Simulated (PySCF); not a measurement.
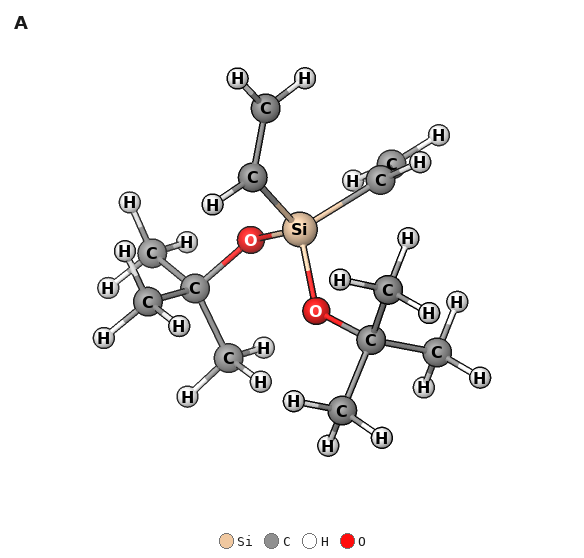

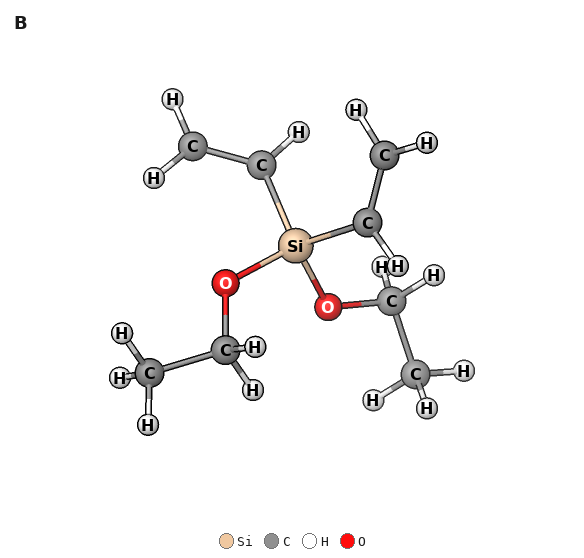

Two related species, optimised with PBE0-D3(BJ)/def2-SVP; properties computed with PySCF 2.14.0. Both: charge 0, singlet.

What are A and B?

A is Si(vinyl)2(OtBu)2 (C=C[Si](C=C)(OC(C)(C)C)OC(C)(C)C), B is Si(vinyl)2(OEt)2 (C=C[Si](C=C)(OCC)OCC).

Compare them. With ωB97X-D/pcSseg-1: dipole moment (D), HOMO–LUMO gap (eV), HOMO energy (Kohn–Sham orbital) (eV), shielding of Si (ppm). With PBE0/pcSseg-1: Hirshfeld charge of Si (e), IAO charge of Si (e). With PBE0-D3(BJ)/def2-SVP: mean Si–C length (Å), mean Si–O length (Å).

```tsv
quantity	A	B
dipole moment (D)	1.17	1.39
HOMO–LUMO gap (eV)	10.79	10.83
HOMO energy (Kohn–Sham orbital) (eV)	−9.37	−9.52
shielding of Si (ppm)	390.1	383.1
Hirshfeld charge of Si (e)	0.47	0.47
IAO charge of Si (e)	1.39	1.42
mean Si–C length (Å)	1.866	1.861
mean Si–O length (Å)	1.660	1.661
```

Each is one conformer, and no frequency run is at hand to confirm it as a minimum.

Time and hardware: 6 timed runs behind this (inputs of 27 to 39 atoms) took 34 s to 7.8 min of wall time each (median 1.9 min), on 2 threads of AMD EPYC 9R45 or Intel Xeon 6975P-C. The hosts were shared with other jobs.
